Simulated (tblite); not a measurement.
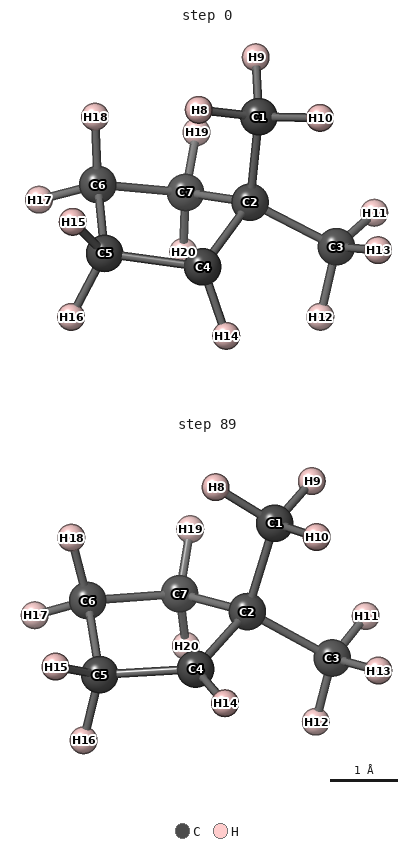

The structure of C$_{7}$H$_{13}$ (multiplicity 2) before (top) and after (bottom) a relaxation, at one scale.

A ball-and-stick model, seen at a tilt.

These are results of tblite, GFN2-xTB geometry optimisation, gas phase, not measurements. 

What changed between the two?

Answer. The energy falls by 0.922 eV in 89 geometry steps. The atom that moves furthest after the best rigid fit is H14 (1.23 Å). Largest moves by element: H 1.23 Å, C 0.24 Å. Near-neighbour distances that change, for instance: C1–C2 1.486 → 1.542 Å, C2–C4 1.524 → 1.486 Å, C2–C3 1.497 → 1.534 Å, C2–C7 1.508 → 1.542 Å. Among the angles between lasting bonds that change: C2–C4–H14 109.7° → 123.5°, C5–C4–H14 114.3° → 123.8°, C1–C2–C3 115.5° → 108.5°. Among other motions, torsion angles change about C1–C2 by about 30°. Cost: 0.53 s on 1 thread of Arm Neoverse V1, with other jobs on the host.
